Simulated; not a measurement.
# CH3Cl3Sn: molecular dynamics

The plan is to follow the molecule's vibrations and see whether its bonds hold. The start is relaxed first. Runs: 150 steps of 0.5 fs under a Langevin thermostat at 400 K; 150 steps of 0.25 fs under a Langevin thermostat at 1000 K. SMILES of the start: [CH3][Sn]([Cl])([Cl])[Cl].

Program: an electronic-structure code. Level of theory: RKS PBE0/def2-SVP. These are calculated values, not measurements.

### Step 1. Starting point

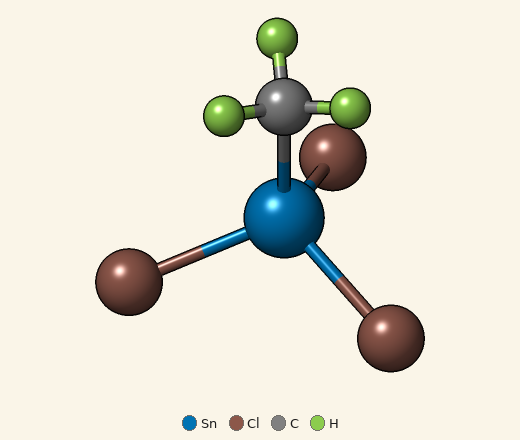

The starting structure, seen from a free direction (tin blue, chlorine brown, carbon grey, hydrogen green).

Coordinates:

```xyz
8

Sn    0.0000    0.0000    0.0000
Cl    0.0000    0.0000    2.4100
Cl    2.2726    0.0000   -0.8025
C    -1.0126    1.7544   -0.7160
H    -2.0653    1.5008   -0.9603
H    -0.9943    2.5391    0.0690
H    -0.5023    2.1310   -1.6269
Cl   -1.1351   -1.9666   -0.8025
```

### Step 2. Preparing the start

The input, input.yaml:

```yaml
crystal:
  periodic: [false, false, false]
  atoms:
    - { symbol: Sn, position_ang: [0.0, 0.0, 0.0] }
    - { symbol: Cl, position_ang: [0.0, 0.0, 2.41] }
    - { symbol: Cl, position_ang: [2.2726, 0.0, -0.8025] }
    - { symbol: C, position_ang: [-1.0126, 1.7544, -0.716] }
    - { symbol: H, position_ang: [-2.0653, 1.5008, -0.9603] }
    - { symbol: H, position_ang: [-0.9943, 2.5391, 0.069] }
    - { symbol: H, position_ang: [-0.5023, 2.131, -1.6269] }
    - { symbol: Cl, position_ang: [-1.1351, -1.9666, -0.8025] }
basis:
  gaussian: { orbitals: def2-SVP }
hamiltonian:
  xc: pbe0
relax:
  f_tol: 0.02
  max_steps: 40
output:
  orbitals: {}
```

The run is started by

```bash
$ dft run input.yaml --threads 2 --pin off --max-ram 3072MiB --backend cpu --events-out ev --progress --plain --runs-dir out
```

Log, shortened:

```text
Warning: RAYON_NUM_THREADS=2 ignored (pool sized by the plan → 2); use --threads N
[...]
Functional definition: PBE0
[...]
1201 factors; integrals over basis functions are off by at most 3.7e-4 eV
[...]
mean field -44462.99789310 eV, -1633.9850344691 hartree, gradient 3.7e-5 eV, S^2 0.000000; 0 other end points of the search recorded, 0 dependent functions left out
[...]
reference -44462.99792180 eV, -1633.9850355237 hartree; 41, 41 occupied and 68, 68 virtual orbitals, 1201 factors
relax step   1: F+E_penalty+E_count = -44462.99789310 eV  Δ(F+E_penalty+E_count) = +0.000e0 eV  max|allowed force component| = 9.983e-1 eV/Å  Δτ_max = 0.0000 Å  (25 SCF iters, accepted)
[...]
relax step   5: F+E_penalty+E_count = -44463.14838193 eV  Δ(F+E_penalty+E_count) = -2.355e-4 eV  max|allowed force component| = 5.300e-2 eV/Å  Δτ_max = 0.0135 Å  (31 SCF iters, accepted)
[...]
relax step   6: F+E_penalty+E_count = -44463.14853381 eV  Δ(F+E_penalty+E_count) = -1.519e-4 eV  max|allowed force component| = 3.677e-3 eV/Å  Δτ_max = 0.0112 Å  (24 SCF iters, accepted)
1201 factors; integrals over basis functions are off by at most 3.4e-4 eV
[...]
mean field -44463.14853381 eV, -1633.9905704129 hartree, gradient 1.3e-5 eV, S^2 0.000000; 1 other end points of the search recorded, 0 dependent functions left out
[...]
reference -44463.14856225 eV, -1633.9905714582 hartree; 41, 41 occupied and 68, 68 virtual orbitals, 1201 factors
Total energy: -44463.14856225 eV, -1633.9905714582 hartree
Atom 0 at    -0.021890     0.038620    -0.015277 Å, force     0.002189    -0.003677     0.001574 eV/Å
Atom 1 at     0.099051    -0.009870     2.317816 Å, force     0.000256     0.000460    -0.000449 eV/Å
Atom 2 at     2.171667    -0.090545    -0.810199 Å, force    -0.000723     0.000058    -0.000361 eV/Å
Atom 3 at    -1.024678     1.775492    -0.724499 Å, force     0.000516    -0.000861     0.000232 eV/Å
Atom 4 at    -2.005563     1.472545    -1.113199 Å, force     0.000497     0.001519    -0.001151 eV/Å
Atom 5 at    -1.140237     2.473600     0.114723 Å, force    -0.001537     0.000278    -0.001077 eV/Å
Atom 6 at    -0.415584     2.224461    -1.519755 Å, force    -0.000926     0.001653     0.000810 eV/Å
Atom 7 at    -1.099764    -1.925603    -0.678811 Å, force    -0.000272     0.000569     0.000421 eV/Å
Dipole moment:    -0.346561     0.600259    -0.245132 e Å
```

Run time: 27 s. Hardware: 2 threads of Arm Neoverse V1, shared host; peak memory 0.28 GiB.

Step by step:

| step | energy from step 1 (eV) | largest force component (eV/Å) |
| --- | --- | --- |
| 1 | 0.0000 | 0.9983 |
| 2 | -0.1133 | 0.6155 |
| 3 | -0.1377 | 0.5203 |
| 4 | -0.1503 | 0.0294 |
| 5 | -0.1505 | 0.0530 |
| 6 | -0.1506 | 0.0037 |

Step 1 is the start.

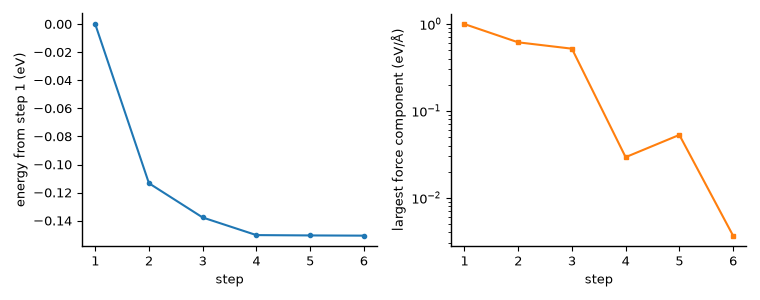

How energy and force went from step to step.

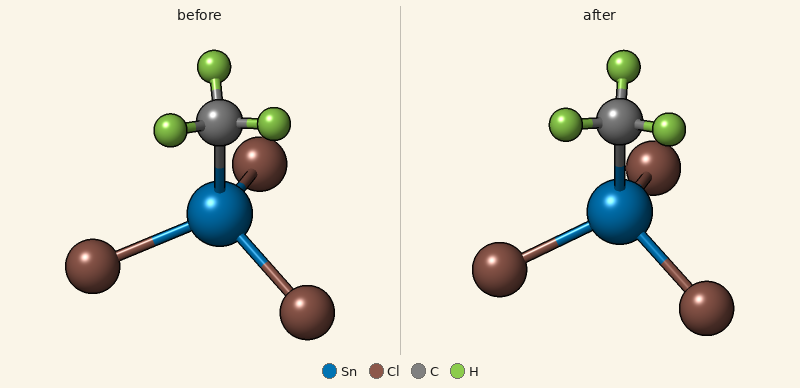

The structure before (left) and after (right), drawn at the same scale.

After: Bond lengths: Sn1–Cl2 2.337 Å, Sn1–Cl3 2.337 Å, Sn1–C4 2.127 Å, C4–H5 1.098 Å, C4–H6 1.098 Å, C4–H7 1.098 Å, Sn1–Cl8 2.337 Å. Angles: Cl2–Sn1–Cl3 106.9°, Cl2–Sn1–C4 112.0°, Cl2–Sn1–Cl8 106.9°, Cl3–Sn1–C4 112.0°, Cl3–Sn1–Cl8 106.9°, C4–Sn1–Cl8 112.0°, Sn1–C4–H5 108.3°, Sn1–C4–H6 108.3°, Sn1–C4–H7 108.3°, H5–C4–H6 110.6°, H5–C4–H7 110.6°, H6–C4–H7 110.6°.

### Step 3. Run 1

150 steps of 0.5 fs under a Langevin thermostat at 400 K, from the relaxed start.

The input, input.yaml:

```yaml
crystal:
  periodic: [false, false, false]
  atoms:
    - { symbol: Sn, position_ang: [-0.02189, 0.03862, -0.015277] }
    - { symbol: Cl, position_ang: [0.099051, -0.00987, 2.317816] }
    - { symbol: Cl, position_ang: [2.171667, -0.090545, -0.810199] }
    - { symbol: C, position_ang: [-1.024678, 1.775492, -0.724499] }
    - { symbol: H, position_ang: [-2.005563, 1.472545, -1.113199] }
    - { symbol: H, position_ang: [-1.140237, 2.4736, 0.114723] }
    - { symbol: H, position_ang: [-0.415584, 2.224461, -1.519755] }
    - { symbol: Cl, position_ang: [-1.099764, -1.925603, -0.678811] }
basis:
  gaussian: { orbitals: def2-SVP }
hamiltonian:
  xc: pbe0
md:
  timestep: 0.5
  n_steps: 150
  ensemble: nvt_langevin
  temperature: 400.0
  initial_velocities: maxwell_boltzmann
  seed: 197273
  friction: 1.0
```

The run is started by

```bash
$ dft run input.yaml --threads 2 --pin off --max-ram 3072MiB --backend cpu --events-out ev --progress --plain --runs-dir out
```

Log, shortened:

```text
Warning: RAYON_NUM_THREADS=2 ignored (pool sized by the plan → 2); use --threads N
[...]
[... 1 set-up line as earlier in the session ...]
[...]
1201 factors; integrals over basis functions are off by at most 3.2e-4 eV
[...]
mean field -44463.14853387 eV, -1633.9905704150 hartree, gradient 2.2e-5 eV, S^2 0.000000; 0 other end points of the search recorded, 0 dependent functions left out
[...]
reference -44463.14856231 eV, -1633.9905714602 hartree; 41, 41 occupied and 68, 68 virtual orbitals, 1201 factors
md step     0: t =     0.00 fs  T =   350.0 K  F+E_penalty+E_count = -44463.14853387 eV  E_kin = 0.361928 eV  (24 SCF iters)
[...]
md step    18: t =     9.00 fs  T =   381.0 K  F+E_penalty+E_count = -44462.99318770 eV  E_kin = 0.394013 eV  (24 SCF iters)
[...]
md step    36: t =    18.00 fs  T =   284.9 K  F+E_penalty+E_count = -44463.00872399 eV  E_kin = 0.294585 eV  (32 SCF iters)
[...]
md step    54: t =    27.00 fs  T =   349.5 K  F+E_penalty+E_count = -44463.02293129 eV  E_kin = 0.361450 eV  (24 SCF iters)
[...]
md step    72: t =    36.00 fs  T =   379.3 K  F+E_penalty+E_count = -44463.03577317 eV  E_kin = 0.392211 eV  (32 SCF iters)
md step    73: t =    36.50 fs  T =   289.6 K  F+E_penalty+E_count = -44463.02538815 eV  E_kin = 0.299423 eV  (24 SCF iters)
md step    74: t =    37.00 fs  T =   333.0 K  F+E_penalty+E_count = -44463.01646598 eV  E_kin = 0.344351 eV  (32 SCF iters)
```

### Step 4. The log goes on: dynamics from the start

The log, continued, shortened:

```text
md step    75: t =    37.50 fs  T =   272.5 K  F+E_penalty+E_count = -44462.99886355 eV  E_kin = 0.281820 eV  (24 SCF iters)
[...]
md step    94: t =    47.00 fs  T =   461.8 K  F+E_penalty+E_count = -44462.98371787 eV  E_kin = 0.477565 eV  (23 SCF iters)
[...]
md step   113: t =    56.50 fs  T =   487.8 K  F+E_penalty+E_count = -44462.92559704 eV  E_kin = 0.504383 eV  (31 SCF iters)
[...]
md step   132: t =    66.00 fs  T =   326.5 K  F+E_penalty+E_count = -44463.05918843 eV  E_kin = 0.337635 eV  (24 SCF iters)
[...]
md step   149: t =    74.50 fs  T =   383.3 K  F+E_penalty+E_count = -44462.91237866 eV  E_kin = 0.396349 eV  (31 SCF iters)
[...]
md step   150: t =    75.00 fs  T =   461.0 K  F+E_penalty+E_count = -44462.91571263 eV  E_kin = 0.476757 eV  (26 SCF iters)
Total energy: -44462.91574109 eV, -1633.9820154384 hartree
Atom 0 at    -0.030328     0.033909    -0.040678 Å, force     0.339899    -0.206866     1.480432 eV/Å
Atom 1 at     0.192236     0.019404     2.391478 Å, force    -0.108695    -0.020306    -1.217104 eV/Å
Atom 2 at     2.161139    -0.142833    -0.886837 Å, force    -0.311553     0.091190     0.075040 eV/Å
Atom 3 at    -1.066445     1.780314    -0.667410 Å, force    -0.659552    -1.129194    -2.093332 eV/Å
Atom 4 at    -2.086779     1.445416    -1.070715 Å, force     1.120063     0.483581     0.892541 eV/Å
Atom 5 at    -1.105672     2.519635     0.135375 Å, force     0.066268     0.224667    -0.145416 eV/Å
Atom 6 at    -0.472679     2.012246    -1.600564 Å, force    -0.417495     0.555286     1.011527 eV/Å
Atom 7 at    -1.094848    -1.946785    -0.664707 Å, force    -0.028935     0.001642    -0.003688 eV/Å
Dipole moment:    -0.395431     0.604218    -0.380937 e Å
```

Wall time 9.3 min (2 threads of Arm Neoverse V1, shared host); peak memory 0.28 GiB.

### Step 5. What the atoms did

One step in 8; energies are changes from step 0:

| time (fs) | T (K) | potential energy change (meV/atom) |
| --- | --- | --- |
| 0.0 | 350 | 0.0 |
| 4.0 | 443 | 8.0 |
| 8.0 | 373 | 15.8 |
| 12.0 | 748 | 16.9 |
| 16.0 | 394 | 21.2 |
| 20.0 | 181 | 22.7 |
| 24.0 | 424 | 19.0 |
| 28.0 | 281 | 12.8 |
| 32.0 | 353 | 9.7 |
| 36.0 | 379 | 14.1 |
| 40.0 | 544 | 19.2 |
| 44.0 | 421 | 16.5 |
| 48.0 | 221 | 20.6 |
| 52.0 | 288 | 16.9 |
| 56.0 | 669 | 33.0 |
| 60.0 | 415 | 16.1 |
| 64.0 | 376 | 9.8 |
| 68.0 | 358 | 15.3 |
| 72.0 | 305 | 29.9 |
| 75.0 | 461 | 29.1 |

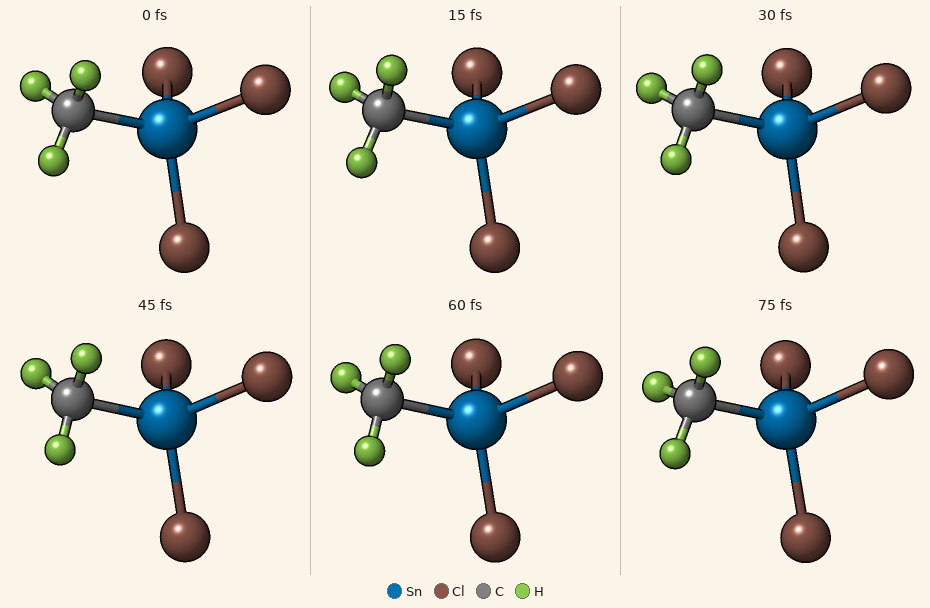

Six frames of the run, seen from a chosen angle. Sticks join atoms within a bonding distance in each frame.

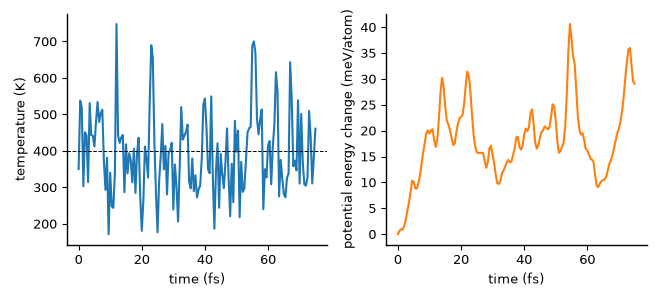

Traces against time; each panel has its own scale. The dashed line is the set temperature.

(Part 1 of 2 ends here.)
